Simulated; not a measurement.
# LiTaO2: magnetic order and moments, part 2 of 4

This session on LiTaO2 sets out to relax the cell, then find which magnetic order is lowest, then follow the energy without spin against volume.

DFT PBE, scalar-relativistic, plane waves, PAW. The steps go on from the part before.

### 4 Relaxing cell and atoms

The input, input.yaml:

```yaml
crystal:
  lattice:
    - [1.437749743, 0.8300852011, 5.4116898885]
    - [-1.437749743, 0.8300852011, 5.4116898885]
    - [0.0, -1.6601704023, 5.4116898885]
  atoms:
    - { symbol: Li, position: [0.0, 0.0, 0.0] }
    - { symbol: Ta, position: [0.5, 0.5, 0.5] }
    - { symbol: O, position: [0.2532883589, 0.2532883589, 0.2532883589] }
    - { symbol: O, position: [0.7467116411, 0.7467116411, 0.7467116411] }
basis:
  ecutwfc: 420
kpoints:
  mp_grid: { grid: [18, 18, 18] }
hamiltonian:
  xc: pbe
scf:
  occupations: { method: gaussian, width: 0.1 }
output:
  forces: true
  stress: true
  eigenvalues: true
  write_density: true
  write_potential: true
  elf: true
  volumetric_format: npy
relax:
  adjacent_minimum: "off"
  f_tol: 0.01
  max_steps: 80
  cell: { stress_tol: 0.05 }
```

The run is started by

```console
$ dft run input.yaml --threads 1 --pin off --max-ram 2560MiB --backend cpu --events-out ev --progress --plain --runs-dir out
```

Output:

```text
Warning: RAYON_NUM_THREADS=1 ignored (pool sized by the plan → 1); use --threads N
basis.fft_grid_basis auto: the FFT boxes are laid along the combinations [[1, -1, 0], [0, 1, 0], [0, -1, 1]] of the cell's own vectors, 2.875, 5.661 and 2.875 Å long. The dense box has 20×40×20 points. Along the cell's own vectors, as sized, it would have 40×40×40, 4.00 times as many. Of the 12 symmetry operations that the crystal satisfies within crystal.symmetry.tolerance (time reversal apart; of a slab, those that keep its plane) the dense box along the cell's own vectors carries 12, and the one as laid loses 8 of those. basis.fft_grid_basis: typed keeps the cell's own vectors: state it where this run's energies or levels are differenced outside the engine with another run's, or held beside a run that keeps those vectors. Those combinations have planes normal to reciprocal vector 3, as the cell's own vectors have. Each planar average written beside output.write_density, output.write_potential has a row for each plane of the box: 20. The volumetric files lie along those combinations, not along the cell's own vectors: a cube or XSF file states them, and fields.json those of NumPy files.
Engine: dft, x86_64-unknown-linux-gnu
Pseudopotentials: kind: paw
Pseudopotential: Li, paw, valence charge 3, recommended cutoff 420 eV (normal), Li.paw
Pseudopotential: Ta, paw, valence charge 13, recommended cutoff 420 eV (normal), Ta.paw
Pseudopotential: O, paw, valence charge 6, recommended cutoff 420 eV (normal), O.paw
Functional definition: PBE
  parameter kappa = 0.804
  parameter beta = 0.06672455060314922
  exchange = pbe_x(kappa = kappa, mu = beta*pi^2/3)
  correlation = pbe_c(beta = beta)
Crystal: 4 atoms, lattice volume = 38.752 Å³
Basis set: ecut = 420 eV, 775 PW (Γ), FFT grids on a1−a2, a2, −a2+a3, exchange–correlation on 40×80×40 points (8 copies of the dense FFT grid, shifted against one another)
Bands: 18, of which v1, the nominal top of the filled ones, is band 14 counted from 1 (13 counted from 0)
Symmetry: 12 space group operations
Space group: R-3m (ITA 166), of the structure as read, at distance tolerance 3.4e-5 Å
k-points: 580 of 5832
Non-local potential: Li, projectors of the file, l = 0: 3, l = 1: 2, l = 2: 1
Non-local potential: Ta, projectors of the file, l = 0: 3, l = 1: 2, l = 2: 2, l = 3: 1
Non-local potential: O, projectors of the file, l = 0: 2, l = 1: 2, l = 2: 1
PAW form: soft (Blöchl's): semilocal exchange-correlation on the pseudo side does not see the compensation charge
PAW one-centre angular grid: Li, 110 points (default); XC on 64 Gauss nodes
PAW one-centre angular grid: Ta, 590 points (default); XC on 64 Gauss nodes
PAW one-centre angular grid: O, 110 points (default); XC on 64 Gauss nodes
Initial density: superposition of atomic densities (neutral atoms: chi_scale 0, normalization atom), corrected by the library's trained network
Initial wavefunctions: pseudopotential atomic-orbital guess
Functional: x = pbe(κ = 0.804, μ = 0.2195149727645171), c = pbe(β = 0.06672455060314922)
SCF iter   1: F=—  HF=-11275.471517 eV  |F-HF|=—  |Δ(HF+E_count)|=         —  Δρ=8.94e-3  dr2=5.34e-2  ethr=1.77e-3  ⟨swp⟩=5.5  Hψ=50035  notcnv=0
preconditioner: auto → Kerker (q_TF=auto, 2.584 Å⁻¹)  [metal: Δε(μ)=0.027 eV  Ē_g=11.949 eV  σ=0.100 eV  W_gap=0.15  n_scr=10 (ndim 8)  ℏωp=25.3 eV  f_vac=0.000  D(μ)=0.59/eV (n_scr^D=2)]
SCF iter   2: F=—  HF=-11275.463363 eV  |F-HF|=—  |Δ(HF+E_count)|=   8.15e-3  Δρ=4.53e-3  dr2=1.25e-2  ethr=1.91e-4  ⟨swp⟩=1.0  Hψ=15082  notcnv=0
SCF iter   3: F=—  HF=-11275.461171 eV  |F-HF|=—  |Δ(HF+E_count)|=   2.19e-3  Δρ=1.98e-3  dr2=4.05e-3  ethr=4.46e-5  ⟨swp⟩=1.9  Hψ=13726  notcnv=0
SCF iter   4: F=—  HF=-11275.460235 eV  |F-HF|=—  |Δ(HF+E_count)|=   9.36e-4  Δρ=5.47e-4  dr2=2.06e-4  ethr=1.45e-5  ⟨swp⟩=2.4  Hψ=14043  notcnv=0
SCF iter   5: F=—  HF=-11275.460201 eV  |F-HF|=—  |Δ(HF+E_count)|=   3.34e-5  Δρ=1.65e-4  dr2=2.01e-5  ethr=7.37e-7  ⟨swp⟩=2.0  Hψ=14290  notcnv=0
SCF iter   6: F=—  HF=-11275.460193 eV  |F-HF|=—  |Δ(HF+E_count)|=   8.17e-6  Δρ=4.63e-5  dr2=1.01e-6  ethr=7.20e-8  ⟨swp⟩=2.0  Hψ=14315  notcnv=0
SCF iter   7: F=-11275.460193 eV  HF=-11275.460193 eV  |F-HF|=9.08e-9  |Δ(HF+E_count)|=   8.64e-9  Δρ=1.17e-5  dr2=6.04e-8  ethr=3.57e-10  ⟨swp⟩=6.7  Hψ=66666  notcnv=0
the search or the solves at the SCF's close seem to have found levels that the self-consistency loop had missed (the run counts 1). By its estimate they hold under 1e-12 electrons; where the run keeps them, the occupations were computed again with them
SCF 1 converged in 7 iterations: F = -11275.460193 eV  dr2 = 6.04e-8
relax step   1: F+E_penalty+E_count = -11275.46019308 eV  Δ(F+E_penalty+E_count) = +0.000e0 eV  max|allowed force component| = 5.562e-2 eV/Å  Δτ_max = 0.0000 Å  P = +0.116 GPa  Ω = 38.752 Å³  (7 SCF iters, dr2 threshold 1.00e-7 eV, accepted)
Crystal: 4 atoms, lattice volume = 38.715 Å³
Initial density: handed on by an earlier stage of this run
Initial wavefunctions: those handed on with the density
iter 1 solved again at ethr=1.22e-6 eV; its pass at ethr=3.10e-3 eV (dr2=3.41e-4 eV) is discarded
SCF iter   1: F=—  HF=-11275.460377 eV  |F-HF|=—  |Δ(HF+E_count)|=         —  Δρ=9.19e-4  dr2=4.12e-4  ethr=1.22e-6  ⟨swp⟩=2.2  Hψ=57136  notcnv=0
preconditioner: auto → Kerker (q_TF=auto, 2.585 Å⁻¹)  [metal: Δε(μ)=0.010 eV  Ē_g=11.815 eV  σ=0.100 eV  W_gap=0.05  n_scr=10 (ndim 8)  ℏωp=25.3 eV  f_vac=0.000  D(μ)=0.59/eV (n_scr^D=2)]
SCF iter   2: F=—  HF=-11275.460310 eV  |F-HF|=—  |Δ(HF+E_count)|=   6.71e-5  Δρ=4.93e-4  dr2=1.29e-4  ethr=1.22e-6  ⟨swp⟩=2.0  Hψ=13635  notcnv=0
SCF iter   3: F=—  HF=-11275.460276 eV  |F-HF|=—  |Δ(HF+E_count)|=   3.35e-5  Δρ=2.30e-4  dr2=3.85e-5  ethr=4.61e-7  ⟨swp⟩=2.5  Hψ=16473  notcnv=0
SCF iter   4: F=—  HF=-11275.460268 eV  |F-HF|=—  |Δ(HF+E_count)|=   8.14e-6  Δρ=6.18e-5  dr2=3.04e-6  ethr=1.38e-7  ⟨swp⟩=2.5  Hψ=14525  notcnv=0
SCF iter   5: F=-11275.460268 eV  HF=-11275.460268 eV  |F-HF|=9.97e-8  |Δ(HF+E_count)|=   6.27e-7  Δρ=1.61e-5  dr2=2.12e-7  ethr=1.43e-9  ⟨swp⟩=7.3  Hψ=68453  notcnv=0
SCF 2 converged in 5 iterations: F = -11275.460268 eV  dr2 = 2.12e-7
relax step   2: F+E_penalty+E_count = -11275.46026753 eV  Δ(F+E_penalty+E_count) = -7.445e-5 eV  max|allowed force component| = 3.325e-2 eV/Å  Δτ_max = 0.0016 Å  P = +0.191 GPa  Ω = 38.715 Å³  energy of the carried Pulay correction = +1.449e-4 eV  (5 SCF iters, dr2 threshold 4.00e-7 eV, rejected (line search))
iter 1 solved again at ethr=3.34e-7 eV; its pass at ethr=3.10e-3 eV (dr2=9.36e-5 eV) is discarded
SCF iter   1: F=—  HF=-11275.460632 eV  |F-HF|=—  |Δ(HF+E_count)|=         —  Δρ=4.61e-4  dr2=1.16e-4  ethr=3.34e-7  ⟨swp⟩=2.4  Hψ=56590  notcnv=0
preconditioner: auto → Kerker (q_TF=auto, 2.584 Å⁻¹)  [metal: Δε(μ)=0.007 eV  Ē_g=11.826 eV  σ=0.100 eV  W_gap=0.04  n_scr=10 (ndim 8)  ℏωp=25.3 eV  f_vac=0.000  D(μ)=0.60/eV (n_scr^D=2)]
SCF iter   2: F=—  HF=-11275.460615 eV  |F-HF|=—  |Δ(HF+E_count)|=   1.76e-5  Δρ=2.63e-4  dr2=3.96e-5  ethr=3.34e-7  ⟨swp⟩=1.1  Hψ=10510  notcnv=0
SCF iter   3: F=—  HF=-11275.460600 eV  |F-HF|=—  |Δ(HF+E_count)|=   1.44e-5  Δρ=1.53e-4  dr2=1.39e-5  ethr=1.41e-7  ⟨swp⟩=2.0  Hψ=14228  notcnv=0
SCF iter   4: F=—  HF=-11275.460598 eV  |F-HF|=—  |Δ(HF+E_count)|=   2.68e-6  Δρ=3.61e-5  dr2=1.04e-6  ethr=4.97e-8  ⟨swp⟩=2.6  Hψ=15192  notcnv=0
SCF iter   5: F=—  HF=-11275.460597 eV  |F-HF|=—  |Δ(HF+E_count)|=   5.37e-7  Δρ=1.01e-5  dr2=6.12e-8  ethr=3.71e-9  ⟨swp⟩=2.0  Hψ=14078  notcnv=0
SCF iter   6: F=—  HF=-11275.460597 eV  |F-HF|=—  |Δ(HF+E_count)|=   5.92e-9  Δρ=3.55e-6  dr2=1.01e-8  ethr=2.19e-10  ⟨swp⟩=2.4  Hψ=16248  notcnv=0
SCF iter   7: F=—  HF=-11275.460597 eV  |F-HF|=—  |Δ(HF+E_count)|=   1.16e-9  Δρ=7.76e-7  dr2=2.44e-10  ethr=3.62e-11  ⟨swp⟩=2.0  Hψ=14258  notcnv=0
SCF iter   8: F=-11275.460597 eV  HF=-11275.460597 eV  |F-HF|=5.46e-12  |Δ(HF+E_count)|=  6.73e-11  Δρ=1.77e-7  dr2=1.15e-11  ethr=1.00e-12  ⟨swp⟩=6.0  Hψ=48302  notcnv=0
SCF 3 converged in 8 iterations: F = -11275.460597 eV  dr2 = 1.15e-11
relax step   3: F+E_penalty+E_count = -11275.46059727 eV  Δ(F+E_penalty+E_count) = -4.042e-4 eV  max|allowed force component| = 1.520e-3 eV/Å  Δτ_max = 0.0011 Å  P = +0.013 GPa  Ω = 38.752 Å³  energy of the carried Pulay correction = -1.431e-6 eV  (8 SCF iters, accepted)
Initial wavefunctions: pseudopotential atomic-orbital guess (no wavefunctions were taken with the density)
iter 1 solved again at ethr=1.34e-7 eV; its pass at ethr=3.10e-3 eV (dr2=3.75e-5 eV) is discarded
SCF iter   1: F=—  HF=-11275.460575 eV  |F-HF|=—  |Δ(HF+E_count)|=         —  Δρ=1.16e-4  dr2=1.19e-7  ethr=1.34e-7  ⟨swp⟩=3.0  Hψ=72807  notcnv=0
preconditioner: auto → Kerker (q_TF=auto, 2.584 Å⁻¹)  [metal: Δε(μ)=0.008 eV  Ē_g=11.822 eV  σ=0.100 eV  W_gap=0.05  n_scr=10 (ndim 8)  ℏωp=25.3 eV  f_vac=0.000  D(μ)=0.60/eV (n_scr^D=2)]
SCF iter   2: F=—  HF=-11275.460602 eV  |F-HF|=—  |Δ(HF+E_count)|=   2.71e-5  Δρ=5.88e-5  dr2=3.20e-8  ethr=4.25e-10  ⟨swp⟩=2.0  Hψ=17979  notcnv=0
SCF iter   3: F=—  HF=-11275.460613 eV  |F-HF|=—  |Δ(HF+E_count)|=   1.12e-5  Δρ=4.39e-6  dr2=5.29e-9  ethr=1.14e-10  ⟨swp⟩=2.0  Hψ=15598  notcnv=0
SCF iter   4: F=—  HF=-11275.460613 eV  |F-HF|=—  |Δ(HF+E_count)|=   2.68e-9  Δρ=9.86e-7  dr2=2.34e-10  ethr=1.89e-11  ⟨swp⟩=2.0  Hψ=13747  notcnv=0
SCF iter   5: F=-11275.460613 eV  HF=-11275.460613 eV  |F-HF|=3.46e-11  |Δ(HF+E_count)|=  1.56e-10  Δρ=2.72e-7  dr2=2.59e-11  ethr=1.00e-12  ⟨swp⟩=6.1  Hψ=46244  notcnv=0
SCF 4 converged in 5 iterations: F = -11275.460613 eV  dr2 = 2.59e-11
relax step   4: F+E_penalty+E_count = -11275.46061307 eV  Δ(F+E_penalty+E_count) = -1.580e-5 eV  max|allowed force component| = 1.509e-3 eV/Å  Δτ_max = 0.0000 Å  P = +0.014 GPa  Ω = 38.752 Å³  stress off target by 4.70e-2 GPa  SCF on the basis re-selected at this cell (its energy is not comparable with the rows above)  (5 SCF iters)
basis re-selected at this cell: Δ(F+E_penalty+E_count) = -1.580e-5 eV, ΔP = +0.000 GPa vs the last step (what re-selecting the basis moved, of the pressure what is left beyond the Pulay correction that the steps carried, after the strain that the cell walked since its last selection, with what the two solves' SCF thresholds leave and, on support functions, any second-order correction that the steps lacked; it is no measure of the basis error at this ecutwfc). This SCF's stress stands 4.70e-2 GPa from its target on what of the cell is left free (relax.cell.stress_tol is 5.00e-2 GPa) and its largest allowed force component is 1.51e-3 eV/Å (relax.f_tol is 1.00e-2 eV/Å): within both
SCF converged after 5 iterations
Free energy (F): -11275.460613 eV
Harris-Foulkes:  -11275.460613 eV  (|F-HF|=3.46e-11)
Internal energy: -11275.457617 eV  (E = F + TS)
E sigma→0 (E₀):  -11275.459115 eV
Entropy (-TS):   -0.002996 eV (-0.749 meV/atom)
Fermi energy:    13.851240 eV
--- Per-component energies (eV) ---
  E_band       = -204.388568
  E_kinetic    = 742.505271
  E_local      = -1476.797935  (includes V_loc(G=0)·N_el)
  E_nonlocal   = 77.620443
  E_hartree    = 529.361739
  E_xc         = -378.701857
  E_vxc        = -408.840577  (∫ρ·V_xc dr)
  E_paw        = -8734.165667  (= ΣΔE_a)
  E_vpaw       = -197.604338  (= ΣTr[D̂ρ^β])
  E_aug_tail   = 0.004989  (compensation charges beyond the density's cutoff)
  E_ewald      = -2035.284600
  E_smearing   = -0.002996  (= −TS)
  E_closure    = 0.000000  (closes the sum)
  Σ components = -11275.460613   (vs F -11275.460613, Δ=0.00e0)
--- Forces (eV/Å), atoms counted from 1 ---
  atom   1  Li    -0.00000000     0.00000000    -0.00000000
  atom   2  Ta     0.00000000     0.00000000     0.00000000
  atom   3  O      0.00000000    -0.00000000     0.00150871
  atom   4  O      0.00000000     0.00000000    -0.00150871
  max |Σ_I F_I| component: 2.17e-19 eV/Å
--- Stress (GPa, compression-positive) ---
       -0.002765       0.000000      -0.000000
        0.000000      -0.002765      -0.000000
       -0.000000      -0.000000       0.047044
  P = ⅓ Tr σ = 0.0138 GPa (0.138 kbar)
--- Band table (eV; the first three rows and the last of 580) ---
  k-point 0: bands = ["-55.0708", "-31.9428", "-21.7624", "-21.0983", "-21.0983", "-6.8264", "-5.5638", "5.2493", "8.6710", "8.6710", "9.5857", "10.4496", "10.4496", "12.7446", "14.4748", "14.4748", "16.5542", "18.0987"]
  k-point 1: bands = ["-55.0677", "-31.9419", "-21.7540", "-21.1392", "-21.1068", "-6.7833", "-5.5707", "5.3332", "8.4894", "8.6901", "9.6782", "10.2462", "10.3968", "12.7979", "14.3782", "14.5627", "16.7219", "17.9383"]
  k-point 2: bands = ["-55.0590", "-31.9394", "-21.7297", "-21.2554", "-21.1312", "-6.6605", "-5.5899", "5.5703", "8.1338", "8.7332", "9.6971", "9.7841", "10.2631", "12.9278", "14.1601", "14.8185", "17.1158", "17.8117"]
  k-point 579: bands = ["-55.0707", "-31.9430", "-21.7621", "-21.0983", "-21.0983", "-6.6670", "-5.7712", "5.9930", "8.1358", "8.7153", "8.7153", "10.3781", "10.3781", "13.4453", "14.5207", "14.5207", "16.9013", "18.0259"]
--- Relaxed structure (3 steps of the walk, 2 accepted, 1 SCFs on fresh bases) ---
  F+E_penalty+E_count = -11275.46061307 eV   max|allowed force component| = 1.509e-3 eV/Å   (the final SCF, on the basis selected at the relaxed cell)
  cell:  # Å, volume = 38.7520 Å³
    - [1.4360874106952548, 0.8291254531280327, 5.424275812165847]
    - [-1.4360874106952548, 0.8291254531280327, 5.424275812165847]
    - [1.4233981350765849e-34, -1.6582509063061803, 5.424275812158187]
  atoms:
    - { symbol: Li, position: [3.9595380486743754e-32, 3.9599392143832316e-32, -7.91947726306883e-32] }
    - { symbol: Ta, position: [0.5, 0.5, 0.5000000000000001] }
    - { symbol: O, position: [0.2533569385930059, 0.2533569385930059, 0.2533569385930059] }
    - { symbol: O, position: [0.746643061406994, 0.746643061406994, 0.7466430614069941] }
```

Run time: 33 s. Hardware: 1 thread of AMD EPYC 9R45 (Zen 5), shared host; peak memory 0.7 GiB.

Relaxation path:

```csv
step,energy from step 1 (eV/cell),largest force component (eV/Å),pressure (GPa),volume (Å³)
1,0.0000,0.0556,0.12,38.75
2,-0.0001,0.0333,0.19,38.72
3,-0.0004,0.0015,0.01,38.75
4,-0.0004,0.0015,0.01,38.75
```

Step 1 is the start. Step 4 repeats the geometry before it on a plane-wave basis chosen anew for that cell, so its energy need not be comparable with the rows above. Step 2 was tried and not accepted.

Lengths and angles in the start's conventional setting:

|  | before | after | change |
| --- | --- | --- | --- |
| a (Å) | 2.875 | 2.872 | -0.1 % |
| b (Å) | 2.875 | 2.872 | -0.1 % |
| c (Å) | 16.235 | 16.273 | +0.2 % |
| volume (Å³/atom) | 9.69 | 9.69 | 0.0 % |
| shortest distance (Å) | 2.108 | 2.108 | 0.0 % |
| space group (0.01 Å) | R-3m | R-3m | same |

Forces and stress were held to the start's 12 operations: a distortion of lower symmetry was not tested.

The maps below are laid out on this run's own conventional cell (a, b, c = 2.872, 2.872, 16.273 Å).

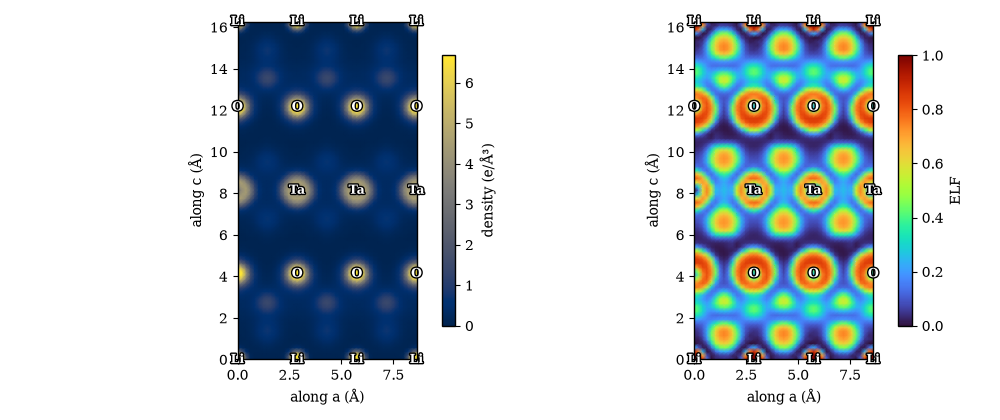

Density (left) and ELF (right) in a lattice plane of the grid's cell (edges 2.87 and 16.27 Å, at 0.000 of the third edge), which holds Li and Ta and O. Only atoms in the plane are labelled; the density scale stops at 6.68 e/Å³. Both are smooth fields of the valence electrons: close to the nuclei they are not physical.

Outside the cores ELF peaks at 0.85 in the shell around O, 0.6 Å from O; 0.85 beside O, off the lines to its neighbours, 0.6 Å from O.

### 5 Start: large parallel starting moments

The input, input.yaml:

```yaml
crystal:
  lattice:
    - [1.4360874107, 0.8291254531, 5.4242758122]
    - [-1.4360874107, 0.8291254531, 5.4242758122]
    - [0.0, -1.6582509063, 5.4242758122]
  atoms:
    - { symbol: Li, position: [0.0, 0.0, 0.0] }
    - { symbol: Ta, position: [0.5, 0.5, 0.5], spin: 2.5 }
    - { symbol: O, position: [0.2533569386, 0.2533569386, 0.2533569386] }
    - { symbol: O, position: [0.7466430614, 0.7466430614, 0.7466430614] }
basis:
  ecutwfc: 420
kpoints:
  mp_grid: { grid: [18, 18, 18] }
hamiltonian:
  xc: pbe
scf:
  occupations: { method: gaussian, width: 0.1 }
output:
  forces: true
  stress: true
  eigenvalues: true
  populations: true
magnetization:
  spin_polarized: true
```

The run is started by

```console
$ dft run input.yaml --threads 1 --pin off --max-ram 2560MiB --backend cpu --events-out ev --progress --plain --runs-dir out
```

Output, cut to the lines that bear on the results:

```text
Warning: RAYON_NUM_THREADS=1 ignored (pool sized by the plan → 1); use --threads N
[...]
[... 5 set-up lines as earlier in the session ...]
[...]
Crystal: 4 atoms, lattice volume = 38.752 Å³
[...]
WARN: the starting moments were not kept: the SCF closed with an absolute magnetisation of 6.3e-7 μB, where they sum to 2.5 μB in size (1 site). That is at most 0.1 of that sum. Measured as dr2_m measures the in/out step, that magnetisation stands 1.2e-13 eV from none, at or under the [...]
        0.000000      -0.002781      -0.000000
        0.000000      -0.000000       0.047035
  P = ⅓ Tr σ = 0.0138 GPa (0.138 kbar)
--- Band table (eV; the first three rows and the last of 1160) ---
  k-point 0 ↑: bands = ["-55.0708", "-31.9428", "-21.7624", "-21.0983", "-21.0983", "-6.8264", "-5.5639", "5.2493", "8.6710", "8.6710", "9.5857", "10.4496", "10.4496", "12.7446", "14.4748", "14.4748", "16.5542", "18.0987", "18.0987", "19.6912"]
[...]
--- Löwdin populations: 4 sites ---
  site symbol       q [e]    m [muB]
     0     Li      2.2787     0.0000
     1     Ta     12.0082    -0.0000
     2      O      6.7835    -0.0000
     3      O      6.7835    -0.0000
  spilling = 0.005215 (of n_electrons = 28.000000)
```

Wall time 21 s (1 thread of AMD EPYC 9R45 (Zen 5), shared host); peak memory 0.92 GiB.

Result: -2818.8648 eV/atom at zero smearing, pressure 0.01 GPa and no gap on the mesh. The moments have vanished. The log warns that the starting moments were lost.

[end of part 2 of 4]
